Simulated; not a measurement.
**Geometry relaxation of C$_{2}$H$_{6}$Te (charge +1)**

C$_{2}$H$_{6}$Te, charge +1, multiplicity 2, computed with wB97X-V/def2-SVP, UKS, core potentials def2-SVP.

The geometry comes from this level: PBE0-D4/def2-TZVP. Figures and captions count atoms from 1; the log counts them from 0 in places.

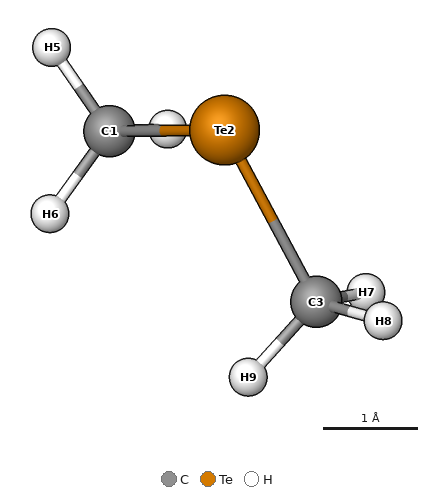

Fig. 1: The input geometry (ball-and-stick view, seen at a tilt; atoms are numbered from 1 in the order of the input). Bond lengths as drawn: C–H 1.09 Å and C–Te 2.14 Å.

## Input file
```yaml
crystal:
  periodic: [false, false, false]
  atoms:
    - {symbol: C, position_ang: [-0.777200, 1.019100, -0.891200]}
    - {symbol: Te, position_ang: [1.243600, 0.371500, -0.646000]}
    - {symbol: C, position_ang: [0.782100, -1.033900, 0.895200]}
    - {symbol: H, position_ang: [-1.399600, 0.180000, -1.196200]}
    - {symbol: H, position_ang: [-0.781500, 1.778500, -1.672300]}
    - {symbol: H, position_ang: [-1.141900, 1.451600, 0.038500]}
    - {symbol: H, position_ang: [0.094100, -1.786500, 0.514800]}
    - {symbol: H, position_ang: [1.716500, -1.510400, 1.189400]}
    - {symbol: H, position_ang: [0.352600, -0.516200, 1.750700]}
basis:
  gaussian: {orbitals: def2-SVP}
hamiltonian: {xc: {name: wB97X-V}}
relax: {}
total_charge: 1
magnetization: {spin_polarized: true, initial_magnetization: 1}
```

Run on 1 thread of Arm Neoverse V1, 24 GiB of memory available, shared host.

Command:
```bash
dft run run.yaml --threads 1 --pin off --max-ram 3480MiB --events-out events.jsonl --progress --plain --runs-dir runs
```

## The program's output
```
The last accepted step is kept in runs//last_step.txt (removed where the run ends without a failure and the disk answers)
Functional definition: wB97X-V
  name "wB97X-V"
  parameter omega = 0.3/bohr
  parameter cx = 0.167
  parameter cx1 = 0.603
  parameter cx2 = 1.194
  parameter css0 = 0.556
  parameter css1 = -0.257
  parameter cos0 = 1.219
  parameter cos1 = -1.850
  parameter b = 6.0
  parameter c = 0.01
  exchange = spin_sum(e_x_unif_sr(omega)*poly(b97_u_x, 1 - cx, cx1, cx2)) + cx*exact_x_sr(omega) + exact_x_lr(omega)
  correlation = spin_sum(e_c_pw_same_spin*poly(b97_u_same, css0, css1))
      + integral(e_c_pw_opposite_spin*poly(b97_u_opposite, cos0, cos1)) + vv10(b, c)
1031 factors; integrals over basis functions are off by at most 2.9e-4 eV
300 factors; integrals over basis functions are off by at most 4.1e-7 eV
mean field evaluation 1: about -9447.3913 eV, gradient 3.7e1 eV
mean field evaluation 2: about -9449.4777 eV, gradient 3.0e1 eV
mean field evaluation 4: about -9454.2238 eV, gradient 5.0e-1 eV
mean field evaluation 8: about -9454.2515 eV, gradient 1.6e-2 eV
mean field evaluation 16: about -9454.2515 eV, gradient 3.4e-5 eV
mean field -9454.25147156 eV, -347.4373332579 hartree, gradient 3.4e-5 eV, S^2 0.753130; 0 other end points of the search recorded, 0 dependent functions left out
the calculation of the forces begins
reference -9454.25147036 eV, -347.4373332139 hartree; 21, 20 occupied and 63, 64 virtual orbitals, 1031 factors
relax step   1: F+E_penalty+E_count = -9454.25147156 eV  Δ(F+E_penalty+E_count) = +0.000e0 eV  max|allowed force component| = 5.571e-1 eV/Å  Δτ_max = 0.0000 Å  (31 SCF iters, accepted)
these checks for a lower state are left out or cut short: starts, cluster_reference, orbital_swaps, neighbouring_geometries, increment
1031 factors; integrals over basis functions are off by at most 3.0e-4 eV
300 factors; integrals over basis functions are off by at most 4.1e-7 eV
mean field -9454.22758236 eV, -347.4364553462 hartree, gradient 2.2e-5 eV, S^2 0.753061; 0 other end points of the search recorded, 0 dependent functions left out
the calculation of the forces begins
reference -9454.22758115 eV, -347.4364553015 hartree; 21, 20 occupied and 63, 64 virtual orbitals, 1031 factors
relax step   2: F+E_penalty+E_count = -9454.22758236 eV  Δ(F+E_penalty+E_count) = +2.389e-2 eV  max|allowed force component| = 7.355e-1 eV/Å  Δτ_max = 0.0828 Å  (34 SCF iters, rejected (line search))
these checks for a lower state are left out or cut short: starts, cluster_reference, orbital_swaps, neighbouring_geometries, increment
1031 factors; integrals over basis functions are off by at most 3.0e-4 eV
300 factors; integrals over basis functions are off by at most 4.1e-7 eV
mean field -9454.28338407 eV, -347.4385060211 hartree, gradient 2.0e-5 eV, S^2 0.753085; 0 other end points of the search recorded, 0 dependent functions left out
the calculation of the forces begins
reference -9454.28338286 eV, -347.4385059767 hartree; 21, 20 occupied and 63, 64 virtual orbitals, 1031 factors
relax step   3: F+E_penalty+E_count = -9454.28338407 eV  Δ(F+E_penalty+E_count) = -3.191e-2 eV  max|allowed force component| = 1.422e-1 eV/Å  Δτ_max = 0.0322 Å  (35 SCF iters, accepted)
these checks for a lower state are left out or cut short: starts, cluster_reference, orbital_swaps, neighbouring_geometries, increment
1031 factors; integrals over basis functions are off by at most 3.1e-4 eV
300 factors; integrals over basis functions are off by at most 4.1e-7 eV
mean field evaluation 32: about -9454.2613 eV, gradient 3.5e-1 eV
mean field -9454.28550942 eV, -347.4385841264 hartree, gradient 2.0e-5 eV, S^2 0.753086; 0 other end points of the search recorded, 0 dependent functions left out
the calculation of the forces begins
reference -9454.28550822 eV, -347.4385840821 hartree; 21, 20 occupied and 63, 64 virtual orbitals, 1031 factors
relax step   4: F+E_penalty+E_count = -9454.28550942 eV  Δ(F+E_penalty+E_count) = -2.125e-3 eV  max|allowed force component| = 1.805e-2 eV/Å  Δτ_max = 0.0078 Å  (29 SCF iters, accepted)
these checks for a lower state are left out or cut short: starts, cluster_reference, orbital_swaps, neighbouring_geometries, increment
1031 factors; integrals over basis functions are off by at most 3.1e-4 eV
300 factors; integrals over basis functions are off by at most 4.1e-7 eV
mean field -9454.28553879 eV, -347.4385852057 hartree, gradient 4.7e-5 eV, S^2 0.753087; 0 other end points of the search recorded, 0 dependent functions left out
the calculation of the forces begins
reference -9454.28553759 eV, -347.4385851614 hartree; 21, 20 occupied and 63, 64 virtual orbitals, 1031 factors
relax step   5: F+E_penalty+E_count = -9454.28553879 eV  Δ(F+E_penalty+E_count) = -2.937e-5 eV  max|allowed force component| = 2.066e-3 eV/Å  Δτ_max = 0.0015 Å  (26 SCF iters, accepted)
```

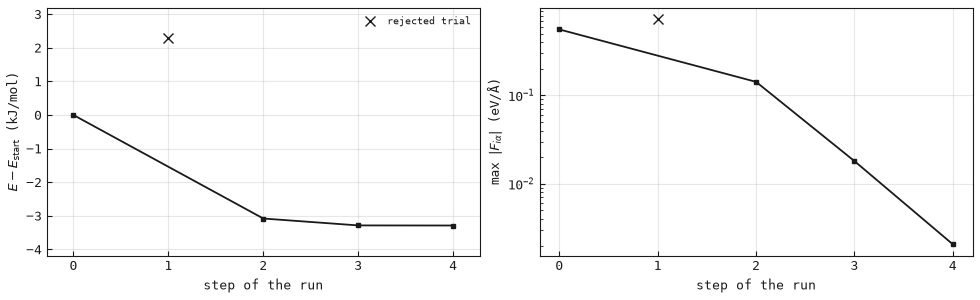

Fig. 2: Progress of the relaxation, step by step (the first geometry is step 0 here and step 1 in the log).

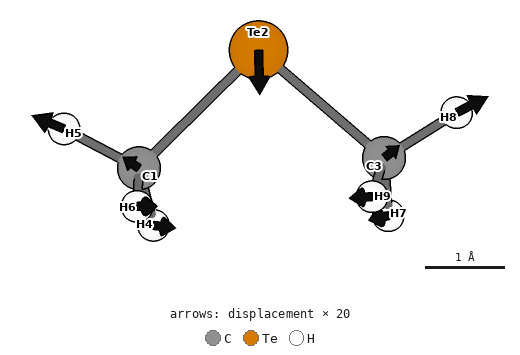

Fig. 3: The starting structure with the displacements as black arrows, magnified 20 times (ball-and-stick view, seen at a tilt). The two geometries are laid on each other by the best rigid fit. Te2 moves most after the best rigid fit: 0.029 Å. By element the largest moves are Te 0.029 Å, H 0.023 Å, C 0.013 Å. Distances before and after: C1–Te2 2.136 → 2.119 Å, C1–H4 1.088 → 1.101 Å. After 4 geometry steps the energy has fallen by 3.29 kJ/mol. The largest force component goes from 0.56 to 0.0021 eV/Å. The line search rejected the trial step at point 1 (counted from 0) and went back. (Atoms are counted from 1 in the order of the input.)

```
1031 factors; integrals over basis functions are off by at most 3.1e-4 eV
300 factors; integrals over basis functions are off by at most 4.1e-7 eV
mean field -9454.28553879 eV, -347.4385852057 hartree, gradient 4.7e-5 eV, S^2 0.753087; 1 other end points of the search recorded, 0 dependent functions left out
the calculation of the forces begins
reference -9454.28553759 eV, -347.4385851614 hartree; 21, 20 occupied and 63, 64 virtual orbitals, 1031 factors
Total energy: -9454.28553759 eV, -347.4385851614 hartree
Atom 0 at    -0.775704     1.028000    -0.900685 Å, force     0.000844     0.001329    -0.001510 eV/Å
Atom 1 at     1.218507     0.363644    -0.633105 Å, force     0.000172    -0.000012    -0.000150 eV/Å
Atom 2 at     0.794033    -1.038723     0.897592 Å, force     0.002066    -0.000362    -0.000019 eV/Å
Atom 3 at    -1.394945     0.165261    -1.192831 Å, force    -0.000057    -0.000903     0.000016 eV/Å
Atom 4 at    -0.783545     1.794766    -1.688287 Å, force    -0.000213    -0.001371     0.001460 eV/Å
Atom 5 at    -1.134976     1.447071     0.052434 Å, force     0.000073    -0.000020     0.000951 eV/Å
Atom 6 at     0.084862    -1.783049     0.502389 Å, force    -0.000611    -0.000129    -0.000628 eV/Å
Atom 7 at     1.735141    -1.521326     1.197116 Å, force    -0.001771     0.000731    -0.000374 eV/Å
Atom 8 at     0.345327    -0.501943     1.748277 Å, force    -0.000502     0.000737     0.000253 eV/Å
Dipole moment:    -0.284960    -0.086934     0.148834 e Å
```

## Trajectory as extended XYZ (Å, eV, eV/Å), 5 frames, from step=1 to step=5
```
9
Properties=species:S:1:pos:R:3:forces:R:3 step=1 energy=-9454.25147
C    -0.7772    1.0191   -0.8912    0.5389   0.1365  -0.2546
Te    1.2436    0.3715   -0.6460   -0.5571  -0.1704   0.2914
C     0.7821   -1.0339    0.8952    0.5049   0.1815  -0.2949
H    -1.3996    0.1800   -1.1962   -0.1663  -0.4491  -0.0552
H    -0.7815    1.7785   -1.6723   -0.0034   0.2615  -0.2688
H    -1.1419    1.4516    0.0385   -0.0573   0.0921   0.4715
H     0.0941   -1.7865    0.5148   -0.3459  -0.2140  -0.2602
H     1.7165   -1.5104    1.1894    0.3224  -0.1657   0.1036
H     0.3526   -0.5162    1.7507   -0.2361   0.3275   0.2673
9
Properties=species:S:1:pos:R:3:forces:R:3 step=2 energy=-9454.22758 accepted=F
C    -0.7871    1.0556   -0.9267   -0.0783  -0.3636   0.3907
Te    1.1827    0.3528   -0.6143    0.7355   0.2242  -0.3844
C     0.8210   -1.0616    0.9155   -0.4976   0.1886  -0.0899
H    -1.3789    0.1718   -1.2058   -0.2131   0.0585   0.0020
H    -0.8393    1.8254   -1.7084    0.2642  -0.0114  -0.0435
H    -1.1184    1.4566    0.0422   -0.2165   0.0410  -0.0150
H     0.1046   -1.7814    0.4935   -0.0710  -0.1289   0.1650
H     1.7383   -1.5682    1.2445    0.1512   0.1379  -0.1732
H     0.3657   -0.4974    1.7423   -0.0744  -0.1464   0.1482
9
Properties=species:S:1:pos:R:3:forces:R:3 step=3 energy=-9454.28338
C    -0.7789    1.0297   -0.9018    0.1422  -0.0227  -0.0065
Te    1.2160    0.3630   -0.6317    0.0277   0.0082  -0.0145
C     0.7942   -1.0414    0.9003    0.0606   0.0848  -0.1004
H    -1.3916    0.1683   -1.1962   -0.0985  -0.1019  -0.0052
H    -0.7913    1.7949   -1.6870    0.0362   0.0668  -0.0764
H    -1.1317    1.4499    0.0486   -0.0728   0.0260   0.1193
H     0.0905   -1.7830    0.5015   -0.1135  -0.0826  -0.0220
H     1.7305   -1.5254    1.2021    0.1056  -0.0239   0.0029
H     0.3510   -0.5023    1.7472   -0.0875   0.0452   0.1028
9
Properties=species:S:1:pos:R:3:forces:R:3 step=4 energy=-9454.28551
C    -0.7754    1.0285   -0.9012   -0.0181  -0.0043   0.0085
Te    1.2178    0.3635   -0.6327    0.0113   0.0034  -0.0060
C     0.7948   -1.0388    0.8976   -0.0167  -0.0062   0.0101
H    -1.3957    0.1664   -1.1932    0.0033  -0.0038  -0.0018
H    -0.7836    1.7951   -1.6886    0.0052   0.0049  -0.0062
H    -1.1359    1.4476    0.0514    0.0043   0.0010   0.0029
H     0.0855   -1.7837    0.5036    0.0002   0.0003  -0.0054
H     1.7355   -1.5216    1.1973    0.0093  -0.0004  -0.0015
H     0.3458   -0.5032    1.7489    0.0012   0.0051  -0.0007
9
Properties=species:S:1:pos:R:3:forces:R:3 step=5 energy=-9454.28554
C    -0.7757    1.0280   -0.9007    0.0008   0.0013  -0.0015
Te    1.2185    0.3636   -0.6331    0.0002   0.0000  -0.0001
C     0.7940   -1.0387    0.8976    0.0021  -0.0004   0.0000
H    -1.3949    0.1653   -1.1928   -0.0001  -0.0009   0.0000
H    -0.7835    1.7948   -1.6883   -0.0002  -0.0014   0.0015
H    -1.1350    1.4471    0.0524    0.0001   0.0000   0.0010
H     0.0849   -1.7830    0.5024   -0.0006  -0.0001  -0.0006
H     1.7351   -1.5213    1.1971   -0.0018   0.0007  -0.0004
H     0.3453   -0.5019    1.7483   -0.0005   0.0007   0.0003
```

## Results in brief

| quantity | value |
| --- | --- |
| outcome | converged |
| total energy | −347.438585 hartree |
| basis functions | 84 |
| largest force | 0.002 eV/Å |
| ⟨S²⟩ | 0.753 |
| SCF solution under orbital rotations | stable |
| wall time | 1.7 min |
| peak memory | 0.36 GiB |
